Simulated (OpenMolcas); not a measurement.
**FNO-MP2/cc-pVTZ (RICD fitting, virtual fraction 0.8) run of H3O+ (oxonium)**

What is the energy change on altering one bond length of H3O+ (oxonium) at FNO-MP2/cc-pVTZ (RICD fitting, virtual fraction 0.8)? 

The results are computed with OpenMolcas 26.06.

### Step 1. The structure to begin with

H3O+ has 4 atoms, charge +1, and is taken as a singlet. SMILES: `[OH3+]`. The shape is that of a GFN2-xTB optimisation.

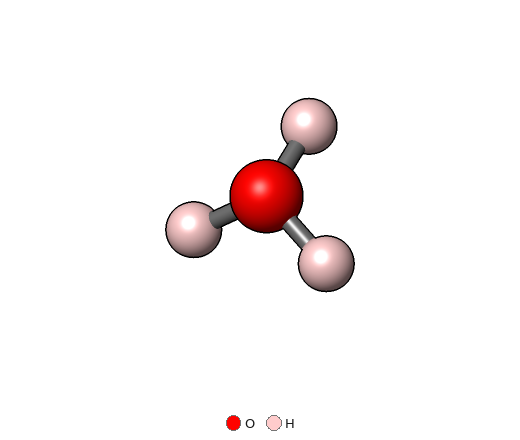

Viewed from a chosen angle; oxygen red, hydrogen pink.

### Step 2. A single-point energy at FNO-MP2/cc-pVTZ (RICD fitting, virtual fraction 0.8)

Input file job.input:

```
&GATEWAY
BasLib=$CurrDir
Coord
4
angstrom
O        0.196050      -0.061020      -0.056900
H        0.214230       0.919440       0.016470
H       -0.413410      -0.366620      -0.765680
H        0.003130      -0.491800       0.806120
Basis=cc-pVTZ
Group=NoSym
RICD
&SEWARD
&SCF
Charge=1
PrOrbitals=0
&MBPT2
FNOMP2=0.8
DoMP2
Frozen=1
```

The basis set cc-pVTZ is read from a file made from the Basis Set Exchange's data (not shown).

Command:

```console
$ export MOLCAS_MEM=1860
$ pymolcas job.input > job.log
```

Log:

```text
--- Start Module: gateway ---
[...]
--- Stop Module: gateway /rc=_RC_ALL_IS_WELL_ ---
[...]
      Basis functions           72
[...]
--- Start Module: scf ---
[...]
       Convergence after  12 Iterations
[...]
::    Total SCF energy                                -76.3385283575
[...]
      Total spin, S                                     0.0000000000
[...]
      Total electronic charge=   10.000000
      Total            charge=    1.000000
[...]
      Dipole Moment (debye):
      Origin of the operator (angstrom)=    0.1545   -0.0481   -0.0448
                   X= -1.5766E+00               Y=  4.9064E-01               Z=  4.5766E-01           Total=  1.7134E+00
      Center of Charge (angstrom)
[...]
--- Stop Module: scf /rc=_RC_ALL_IS_WELL_ ---
--- Start Module: mbpt2 ---
[...]
WARNING!
Default frozen orbitals as non valence orbitals is overwritten by user input.
Default values:   1
[...]
       Reference weight ( Cref**2 )         =        0.94725
::    Total MBPT2 energy                              -76.5954290512
[...]
--- Stop Module: mbpt2 /rc=_RC_ALL_IS_WELL_ ---
[...]
```

Run time: 2.2 s. Hardware: 1 thread of Arm Neoverse V2, shared host; peak memory 0.17 GiB.

### Step 3. The distorted shape, same level

Input file job.input:

```
* H3O FNO-MP2
&GATEWAY
BasLib = $CurrDir
Coord
4
angstrom
O        0.348396       0.015371       0.120273
H        0.366576       0.995831       0.193643
H       -0.413410      -0.366620      -0.765680
H        0.155476      -0.415409       0.983293
Basis = cc-pVTZ
Group = NoSym
RICD
&SEWARD
&SCF
Charge = 1
PrOrbitals = 0
&MBPT2
FNOMP2 = 0.8
DoMP2
Frozen = 1
```

The basis set cc-pVTZ is read from a file made from the Basis Set Exchange's data (not shown).

Command:

```console
$ export MOLCAS_MEM=1860
$ pymolcas job.input > job.log
```

Log:

```text
--- Start Module: gateway ---
[...]
--- Stop Module: gateway /rc=_RC_ALL_IS_WELL_ ---
[...]
      Basis functions           72
[...]
--- Start Module: scf ---
[...]
       Convergence after  13 Iterations
[...]
::    Total SCF energy                                -76.2986657535
[...]
      Total spin, S                                     0.0000000000
[...]
      Total electronic charge=   10.000000
      Total            charge=    1.000000
[...]
      Dipole Moment (debye):
      Origin of the operator (angstrom)=    0.2988    0.0243    0.1229
                   X= -2.0236E+00               Y=  2.2916E-01               Z= -1.2892E-01           Total=  2.0406E+00
      Center of Charge (angstrom)
[...]
--- Stop Module: scf /rc=_RC_ALL_IS_WELL_ ---
--- Start Module: mbpt2 ---
[...]
WARNING!
Default frozen orbitals as non valence orbitals is overwritten by user input.
Default values:   1
[...]
       Reference weight ( Cref**2 )         =        0.94158
::    Total MBPT2 energy                              -76.5629730723
[...]
--- Stop Module: mbpt2 /rc=_RC_ALL_IS_WELL_ ---
[...]
```

It took 2.1 s on 1 thread of Arm Neoverse V2, shared host; peak memory 0.17 GiB.

### Step 4. Outcome

Level: FNO-MP2/cc-pVTZ (RICD fitting, virtual fraction 0.8), 1 core orbital frozen.

| quantity | value |
| --- | --- |
| first shape: total energy | -76.59543 Eh |
| first shape: HOMO energy (Hartree–Fock orbitals) | -25.92 eV |
| first shape: LUMO energy (Hartree–Fock orbitals) | -3.96 eV |
| first shape: HOMO–LUMO gap (Hartree–Fock orbitals) | 21.96 eV |
| first shape: correlation energy (1 core orbital frozen) | -256.9 mEh |
| distorted shape: total energy | -76.56297 Eh |
| distorted shape: HOMO energy (Hartree–Fock orbitals) | -25.06 eV |
| distorted shape: LUMO energy (Hartree–Fock orbitals) | -4.91 eV |
| distorted shape: HOMO–LUMO gap (Hartree–Fock orbitals) | 20.14 eV |
| distorted shape: correlation energy (1 core orbital frozen) | -264.3 mEh |
| energy change with the O1–H3 bond stretched from 0.983 to 1.229 Å | 0.883 eV |

With the O1–H3 bond stretched from 0.983 to 1.229 Å the energy rises by 0.88 eV (20.4 kcal/mol). The first shape isn't relaxed at this level, so the change isn't measured from a minimum. Mulliken charges (first shape) of the mean-field density run from -0.03 on O1 to +0.34 on H4.
